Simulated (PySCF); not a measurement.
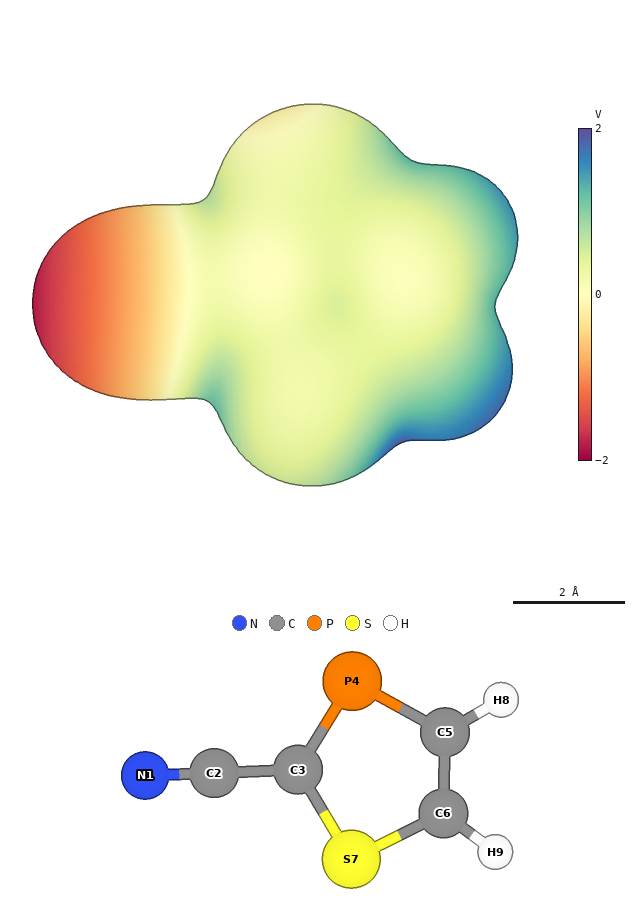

Figure 1: C4H2NPS. The molecular electrostatic potential painted on the density surface at 0.002 e/bohr³, seen across its widest extent; the colour scale runs from red (negative) to blue (positive). The bare structure is drawn below in the same view.

Geometry: GFN2-xTB.

These are results of PBE0/pcSseg-1, SCF density, gas phase, non-relativistic in PySCF 2.14.0, not measurements.

```csv
atom,x (Å),y (Å),z (Å)
N,3.5747,0.1481,0.1925
C,2.4294,0.0754,0.1357
C,1.0404,-0.0219,0.0686
P,0.1658,-1.4854,0.3561
C,-1.3862,-0.7000,0.0721
C,-1.3821,0.6192,-0.2364
S,0.1328,1.4064,-0.3245
H,-2.3080,-1.2553,0.1432
H,-2.2533,1.2194,-0.4325
```

> Where is the surface potential most negative and most positive?

The most negative region (about −1.8 V, or −42 kcal/mol for a unit charge) lies over N1, the most positive (about +1.8 V, or +42 kcal/mol for a unit charge) over C6, S7 and H9. N1 is a likely acceptor of a hydrogen bond.

> How polar is the molecule by this calculation?

Its dipole moment is 5.22 D.

The PBE0/pcSseg-1 NMR shielding run behind this (9 atoms in its input) needed 15 s on one thread of Arm Neoverse V2, with a peak memory of 0.69 GiB. The host was shared, so the time is rough.
